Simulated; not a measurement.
Pd: geometry relaxation

- system: Pd (Fm-3m, 1 atom in the cell)
- method: DFT, LDA, PAW with the program's default frozen-core files, scalar-relativistic, no spin polarisation

The structure was built on a prototype by a generator; it need not be a known phase. It belongs to a series of runs on one base structure; here: bulk cell relaxed. Figures and captions count atoms from 1; the log counts them from 0 in places.

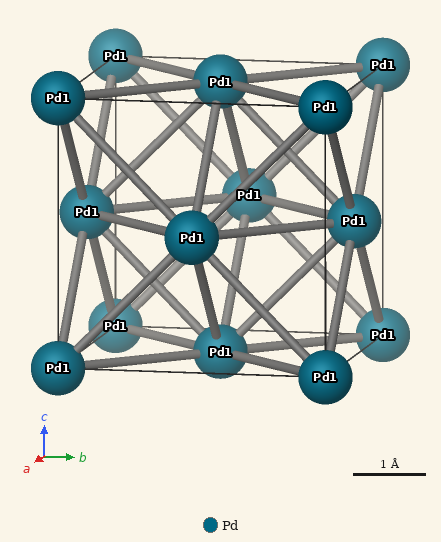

**Figure 1.** The starting structure (ball-and-stick view of the cell 4 times as large as that of the calculation, set on its symmetry axes, seen slightly off an axis; atoms are numbered from 1 in the order of the input). An atom can appear more than once, as a periodic image.

**Input file**
```yaml
crystal:
  lattice:
    - [0.0, 1.92244841, 1.92244841]
    - [1.92244841, 0.0, 1.92244841]
    - [1.92244841, 1.92244841, 0.0]
  atoms:
    - { symbol: Pd, position: [0.0, 0.0, 0.0] }
kpoints:
  mp_grid: { grid: [19, 19, 19] }
scf:
  occupations: { method: fermi_dirac, width: 0.1 }
hamiltonian:
  xc: lda
  pseudopotentials: { kind: paw }
output:
  forces: true
  stress: true
relax:
  f_tol: 0.005
  max_steps: 40
  cell: {}
```

Run as:
```bash
dft run input.yaml --threads 2 --pin off --max-ram 4096MiB --backend cpu --events-out ev --progress --plain --runs-dir out
```

**Log**
```
Engine: dft, x86_64-unknown-linux-gnu
Pseudopotentials: kind: paw
Pseudopotential: Pd, paw, valence charge 18, recommended cutoff 420 eV (normal), Pd.paw
Functional definition: SPW92
  exchange = slater_x
  correlation = pw_c
Crystal: 1 atoms, lattice volume = 14.210 Å³
Basis set: ecut = 420 eV, 283 PW (Γ)
Bands: 13, of which v1, the nominal top of the filled ones, is band 9 counted from 1 (8 counted from 0)
Symmetry: 48 space group operations
Space group: Fm-3m (ITA 225), of the structure as read, at distance tolerance 2.4e-5 Å
k-points: 220 of 6859
Non-local potential: Pd, projectors of the file, l = 0: 2, l = 1: 2, l = 2: 2, l = 3: 1
PAW form: soft (Blöchl's): semilocal exchange-correlation on the pseudo side does not see the compensation charge
PAW frozen core: Pd, regenerated for the run's functional, and the local potential with it (the file was generated under x = pbe(κ = 0.804, μ = 0.2195149727645171), c = pbe(β = 0.06672455060314922))
PAW one-centre angular grid: Pd, 590 points (default); XC on 64 Gauss nodes
Initial density: superposition of atomic densities (neutral atoms: chi_scale 0, normalization atom), corrected by the library's trained network
Initial wavefunctions: pseudopotential atomic-orbital guess
Functional: x = slater, c = lda
SCF iter   1: F=—  HF=-6844.620064 eV  |F-HF|=—  |Δ(HF+E_count)|=         —  Δρ=1.17e-2  dr2=1.45e-2  ethr=1.77e-3  ⟨swp⟩=5.0  Hψ=16605  notcnv=0
preconditioner: auto → none  [metal: Δε(μ)=0.009 eV  Ē_g=14.610 eV  σ=0.100 eV  W_gap=0.02  n_scr=8 (ndim 8)  ℏωp=31.2 eV  f_vac=0.000  D(μ)=2.03/eV (n_scr^D=26)  sad-step TF]
SCF iter   2: F=—  HF=-6844.616198 eV  |F-HF|=—  |Δ(HF+E_count)|=   3.87e-3  Δρ=3.67e-3  dr2=8.68e-4  ethr=8.06e-5  ⟨swp⟩=1.0  Hψ=4620  notcnv=0
SCF iter   3: F=—  HF=-6844.615935 eV  |F-HF|=—  |Δ(HF+E_count)|=   2.63e-4  Δρ=9.54e-4  dr2=3.01e-5  ethr=4.82e-6  ⟨swp⟩=1.8  Hψ=3471  notcnv=0
SCF iter   4: F=—  HF=-6844.615934 eV  |F-HF|=—  |Δ(HF+E_count)|=   2.71e-7  Δρ=8.42e-5  dr2=5.93e-7  ethr=1.67e-7  ⟨swp⟩=2.1  Hψ=4307  notcnv=0
iter 5 did not close the SCF: its close was put off for the readings that it lacked (scf_convergence_deferred on its scf_iter line)
SCF iter   5: F=-6844.615935 eV  HF=-6844.615935 eV  |F-HF|=2.48e-9  |Δ(HF+E_count)|=   3.37e-7  Δρ=7.72e-6  dr2=2.80e-9  ethr=3.30e-9  ⟨swp⟩=2.2  Hψ=4533  notcnv=0
SCF iter   6: F=-6844.615935 eV  HF=-6844.615935 eV  |F-HF|=1.20e-10  |Δ(HF+E_count)|=   1.50e-9  Δρ=1.23e-6  dr2=1.62e-10  ethr=1.55e-11  ⟨swp⟩=1.1  Hψ=9264  notcnv=0
SCF 1 converged in 6 iterations: F = -6844.615935 eV  dr2 = 1.62e-10
  greatest PAW one-centre occupation: 0.998 electrons in one spin orbital (limit 2), on the Pd atom at site 0 (counted from 0), in its partial waves of l = 0
relax step   1: F+E_penalty+E_count = -6844.61593463 eV  Δ(F+E_penalty+E_count) = +0.000e0 eV  max|allowed force component| = 0.000e0 eV/Å  Δτ_max = 0.0000 Å  P = -0.523 GPa  Ω = 14.210 Å³  (6 SCF iters, dr2 threshold 1.00e-7 eV, accepted)
Crystal: 1 atoms, lattice volume = 14.154 Å³
Initial density: handed on by an earlier stage of this run
Initial wavefunctions: those handed on with the density
iter 1 solved again at ethr=8.30e-8 eV; its pass at ethr=3.10e-3 eV (dr2=1.49e-5 eV) is discarded
SCF iter   1: F=—  HF=-6844.615979 eV  |F-HF|=—  |Δ(HF+E_count)|=         —  Δρ=4.09e-4  dr2=1.82e-5  ethr=8.30e-8  ⟨swp⟩=2.1  Hψ=18273  notcnv=0
preconditioner: auto → none  [metal: Δε(μ)=0.016 eV  Ē_g=14.697 eV  σ=0.100 eV  W_gap=0.04  n_scr=8 (ndim 8)  ℏωp=31.2 eV  f_vac=0.000  D(μ)=2.01/eV (n_scr^D=26)]
SCF iter   2: F=—  HF=-6844.615975 eV  |F-HF|=—  |Δ(HF+E_count)|=   3.95e-6  Δρ=2.43e-4  dr2=3.55e-6  ethr=8.30e-8  ⟨swp⟩=2.0  Hψ=3944  notcnv=0
SCF iter   3: F=—  HF=-6844.615974 eV  |F-HF|=—  |Δ(HF+E_count)|=   9.13e-7  Δρ=9.07e-5  dr2=5.89e-7  ethr=1.97e-8  ⟨swp⟩=2.4  Hψ=4417  notcnv=0
SCF iter   4: F=-6844.615974 eV  HF=-6844.615974 eV  |F-HF|=2.65e-8  |Δ(HF+E_count)|=   1.13e-7  Δρ=3.44e-5  dr2=7.85e-8  ethr=5.56e-10  ⟨swp⟩=2.6  Hψ=8829  notcnv=0
SCF 2 converged in 4 iterations: F = -6844.615974 eV  dr2 = 7.85e-8
relax step   2: F+E_penalty+E_count = -6844.61597355 eV  Δ(F+E_penalty+E_count) = -3.892e-5 eV  max|allowed force component| = 0.000e0 eV/Å  Δτ_max = 0.0000 Å  P = +0.368 GPa  Ω = 14.154 Å³  energy of the carried Pulay correction = +1.087e-5 eV  (4 SCF iters, dr2 threshold 1.00e-7 eV, accepted)
Crystal: 1 atoms, lattice volume = 14.177 Å³
iter 1 solved again at ethr=9.45e-9 eV; its pass at ethr=3.10e-3 eV (dr2=1.70e-6 eV) is discarded
SCF iter   1: F=—  HF=-6844.615996 eV  |F-HF|=—  |Δ(HF+E_count)|=         —  Δρ=1.39e-4  dr2=2.26e-6  ethr=9.45e-9  ⟨swp⟩=2.0  Hψ=18355  notcnv=0
preconditioner: auto → none  [metal: Δε(μ)=0.015 eV  Ē_g=14.681 eV  σ=0.100 eV  W_gap=0.04  n_scr=8 (ndim 8)  ℏωp=31.2 eV  f_vac=0.000  D(μ)=2.01/eV (n_scr^D=26)]
SCF iter   2: F=—  HF=-6844.615996 eV  |F-HF|=—  |Δ(HF+E_count)|=   5.00e-7  Δρ=8.28e-5  dr2=4.43e-7  ethr=9.45e-9  ⟨swp⟩=2.0  Hψ=3966  notcnv=0
SCF iter   3: F=-6844.615995 eV  HF=-6844.615995 eV  |F-HF|=2.28e-8  |Δ(HF+E_count)|=   1.22e-7  Δρ=3.07e-5  dr2=6.27e-8  ethr=5.56e-10  ⟨swp⟩=4.0  Hψ=8920  notcnv=0
SCF 3 converged in 3 iterations: F = -6844.615995 eV  dr2 = 6.27e-8
relax step   3: F+E_penalty+E_count = -6844.61599540 eV  Δ(F+E_penalty+E_count) = -2.185e-5 eV  max|allowed force component| = 0.000e0 eV/Å  Δτ_max = 0.0000 Å  P = -0.003 GPa  Ω = 14.177 Å³  energy of the carried Pulay correction = +6.387e-6 eV  (3 SCF iters, dr2 threshold 1.00e-7 eV, accepted)
Initial wavefunctions: pseudopotential atomic-orbital guess (no wavefunctions were taken with the density)
iter 1 solved again at ethr=1.48e-8 eV; its pass at ethr=3.10e-3 eV (dr2=2.67e-6 eV) is discarded
SCF iter   1: F=—  HF=-6844.615988 eV  |F-HF|=—  |Δ(HF+E_count)|=         —  Δρ=3.03e-5  dr2=6.19e-8  ethr=1.48e-8  ⟨swp⟩=2.6  Hψ=23456  notcnv=0
SCF iter   2: F=—  HF=-6844.615988 eV  |F-HF|=—  |Δ(HF+E_count)|=   2.23e-7  Δρ=1.63e-5  dr2=1.25e-8  ethr=3.44e-10  ⟨swp⟩=1.6  Hψ=3336  notcnv=0
SCF iter   3: F=—  HF=-6844.615988 eV  |F-HF|=—  |Δ(HF+E_count)|=   1.03e-9  Δρ=6.23e-6  dr2=5.48e-9  ethr=6.97e-11  ⟨swp⟩=2.1  Hψ=4566  notcnv=0
SCF iter   4: F=—  HF=-6844.615988 eV  |F-HF|=—  |Δ(HF+E_count)|=   1.51e-9  Δρ=4.73e-7  dr2=8.62e-12  ethr=1.00e-12  ⟨swp⟩=4.5  Hψ=13764  notcnv=0
SCF iter   5: F=-6844.615988 eV  HF=-6844.615988 eV  |F-HF|=9.09e-13  |Δ(HF+E_count)|=  1.82e-12  Δρ=7.97e-8  dr2=4.82e-13  ethr=1.00e-12  ⟨swp⟩=4.0  Hψ=9843  notcnv=0
SCF 4 converged in 5 iterations: F = -6844.615988 eV  dr2 = 4.82e-13
relax step   4: F+E_penalty+E_count = -6844.61598825 eV  Δ(F+E_penalty+E_count) = +7.148e-6 eV  max|allowed force component| = 0.000e0 eV/Å  Δτ_max = 0.0000 Å  P = -0.002 GPa  Ω = 14.177 Å³  stress off target by 1.92e-3 GPa  SCF on the basis re-selected at this cell (its energy is not comparable with the rows above)  (5 SCF iters)
```

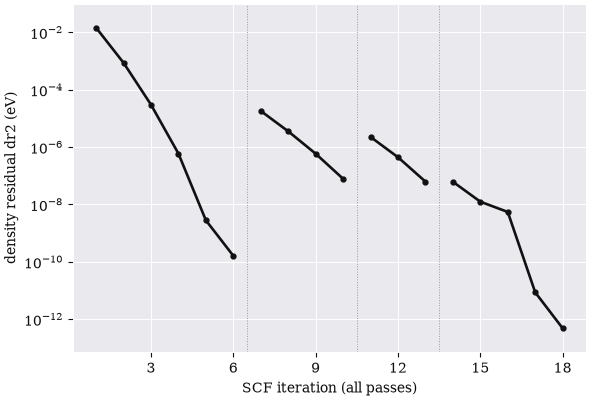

**Figure 2.** Convergence of the self-consistent field: density residual dr2 against the SCF iteration. The dotted lines part the SCF passes of the relaxation: geometry steps, rejected trials and re-solves on a re-selected basis. The passes take 6, 4, 3 and 5 iterations.

```
basis re-selected at this cell: Δ(F+E_penalty+E_count) = +7.148e-6 eV, ΔP = +0.001 GPa vs the last step (what re-selecting the basis moved, of the pressure what is left beyond the Pulay correction that the steps carried, after the strain that the cell walked since its last selection, with what the two solves' SCF thresholds leave and, on support functions, any second-order correction that the steps lacked; it is no measure of the basis error at this ecutwfc). This SCF's stress stands 1.92e-3 GPa from its target on what of the cell is left free (relax.cell.stress_tol is 5.00e-2 GPa) and its largest allowed force component is 0.00e0 eV/Å (relax.f_tol is 5.00e-3 eV/Å): within both
SCF converged after 5 iterations
Free energy (F): -6844.615988 eV
Harris-Foulkes:  -6844.615988 eV  (|F-HF|=9.09e-13)
Internal energy: -6844.553147 eV  (E = F + TS)
E sigma→0 (E₀):  -6844.584567 eV
Entropy (-TS):   -0.062842 eV (-62.842 meV/atom)
Fermi energy:    20.578983 eV
--- Per-component energies (eV) ---
  E_band       = -125.394211
  E_kinetic    = 514.320664
  E_local      = -1696.451641  (includes V_loc(G=0)·N_el)
  E_nonlocal   = 222.782062
  E_hartree    = 688.834599
  E_xc         = -168.165485
  E_vxc        = -211.966517  (∫ρ·V_xc dr)
  E_paw        = -3622.705838  (= ΣΔE_a)
  E_vpaw       = -331.748203  (= ΣTr[D̂ρ^β])
  E_aug_tail   = 0.000192  (compensation charges beyond the density's cutoff)
  E_ewald      = -2783.848434
  E_core_change = 0.680734  (= ΣΔE_core)
  E_smearing   = -0.062842  (= −TS)
  E_closure    = 0.000000  (closes the sum)
  Σ components = -6844.615988   (vs F -6844.615988, Δ=0.00e0)
--- Forces (eV/Å), atoms counted from 1 ---
  atom   1  Pd    -0.00000000     0.00000000    -0.00000000
  max |Σ_I F_I| component: 8.22e-32 eV/Å
--- Stress (GPa, compression-positive) ---
       -0.001915      -0.000000      -0.000000
       -0.000000      -0.001915      -0.000000
       -0.000000      -0.000000      -0.001915
  P = ⅓ Tr σ = -0.0019 GPa (-0.019 kbar)
--- Relaxed structure (3 steps of the walk, 3 accepted, 1 SCFs on fresh bases) ---
  F+E_penalty+E_count = -6844.61598825 eV   max|allowed force component| = 0.000e0 eV/Å   (the final SCF, on the basis selected at the relaxed cell)
  cell:  # Å, volume = 14.1769 Å³
    - [-5.73229353700754e-35, 1.9209563988768723, 1.9209563988768723]
    - [1.9209563988768723, -5.294410002930574e-35, 1.9209563988768723]
    - [1.9209563988768723, 1.9209563988768723, 4.5778733108046303e-35]
  atoms:
    - { symbol: Pd, position: [0.0, 0.0, 0.0] }
```

**Trajectory as extended XYZ (Å, eV, eV/Å), 4 frames, from step=1 to step=4**
```
1
Lattice="0.0000 1.9224 1.9224 1.9224 0.0000 1.9224 1.9224 1.9224 0.0000" Properties=species:S:1:pos:R:3:forces:R:3 step=1 energy=-6844.61593 pressure_GPa=-0.52
Pd    0.0000    0.0000    0.0000    0.0000   0.0000   0.0000
1
Lattice="0.0000 1.9199 1.9199 1.9199 0.0000 1.9199 1.9199 1.9199 0.0000" Properties=species:S:1:pos:R:3:forces:R:3 step=2 energy=-6844.61597 pressure_GPa=0.37
Pd    0.0000    0.0000    0.0000    0.0000   0.0000   0.0000
1
Lattice="0.0000 1.9210 1.9210 1.9210 0.0000 1.9210 1.9210 1.9210 0.0000" Properties=species:S:1:pos:R:3:forces:R:3 step=3 energy=-6844.61600 pressure_GPa=-0.00
Pd    0.0000    0.0000    0.0000    0.0000   0.0000   0.0000
1
Lattice="0.0000 1.9210 1.9210 1.9210 0.0000 1.9210 1.9210 1.9210 0.0000" Properties=species:S:1:pos:R:3:forces:R:3 step=4 energy=-6844.61599 pressure_GPa=-0.00
Pd    0.0000    0.0000    0.0000    0.0000   0.0000   0.0000
```

**Results in brief**

```tsv
quantity	value
outcome	converged
space group (tolerance 0.01 Å)	Fm-3m (225)
electrons treated	18
free energy	−6844.6160 eV
Fermi energy	20.579 eV
pressure	0.00 GPa
final volume	14.18 Å³
largest force (length of the vector) at the end	under 0.001 eV/Å
final cell	a = 2.717 Å, b = 2.717 Å, c = 2.717 Å, α = 60.00°, β = 60.00°, γ = 60.00°
hardware	2 threads of Intel Xeon @ 2.90GHz (Ice Lake), 64 GiB of memory available, shared host
wall time	3.8 s (CPU time 6.8 s)
peak memory	0.34 GiB
```
